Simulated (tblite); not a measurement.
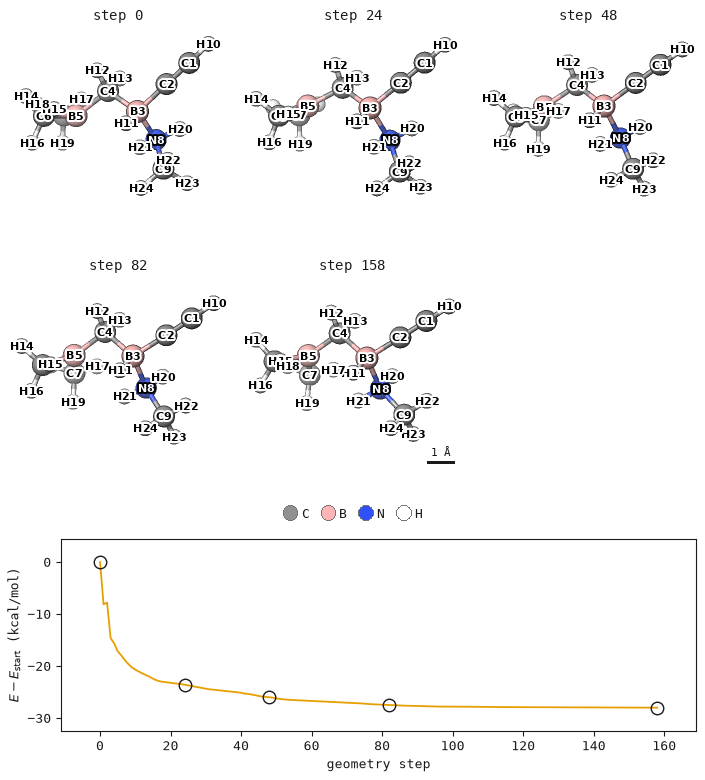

Frames of a relaxation of C6H15B2N, marked on the history of the run. A ball-and-stick model, seen at a tilt.

Method: GFN2-xTB geometry optimisation, gas phase in tblite 0.8.0. 

### What happens along the run?

H22 moves most after the best rigid fit: 1.37 Å. By element the largest moves are H 1.37 Å, C 0.57 Å, N 0.41 Å, B 0.40 Å. Some distances before and after: B3–N8 1.520 → 1.652 Å, B3–C4 1.599 → 1.661 Å, C4–B5 1.596 → 1.551 Å, C9–H24 1.125 → 1.088 Å. Among the angles between lasting bonds that change: C4–B3–N8 113.1° → 105.2°, B3–N8–C9 107.6° → 114.9°, B5–C6–H16 107.7° → 114.0°. Among other motions, groups turn about B3–N8 by about 35°, N8–C9 by about 25°. The energy falls by 28.0 kcal/mol in 158 geometry steps. From step 0 to 24: B5 moves most (0.39 Å), energy −23.6 kcal/mol. From step 24 to 48: H atoms move most (0.53 Å), energy −2.42 kcal/mol. From step 48 to 82: H17 moves most (0.45 Å), energy −1.51 kcal/mol. From step 82 to 158: H24 moves most (0.41 Å), energy −0.49 kcal/mol.

```tsv
step	E − E(0), kcal/mol
0	0.00
1	-8.13
2	-7.81
3	-14.62
4	-15.63
5	-17.12
6	-17.92
7	-18.84
8	-19.58
9	-20.22
10	-20.67
18	-23.04
26	-23.83
33	-24.60
41	-25.29
49	-26.07
57	-26.58
65	-26.86
72	-27.09
80	-27.42
88	-27.63
96	-27.78
103	-27.80
111	-27.85
119	-27.89
127	-27.91
135	-27.95
142	-27.97
150	-27.98
158	-27.99
```

The GFN2-xTB geometry optimisation behind this (24 atoms in its input) needed 2.2 s of wall time on one thread of Arm Neoverse N1, with a peak memory of 0.18 GiB. The host was shared, so the time is rough.
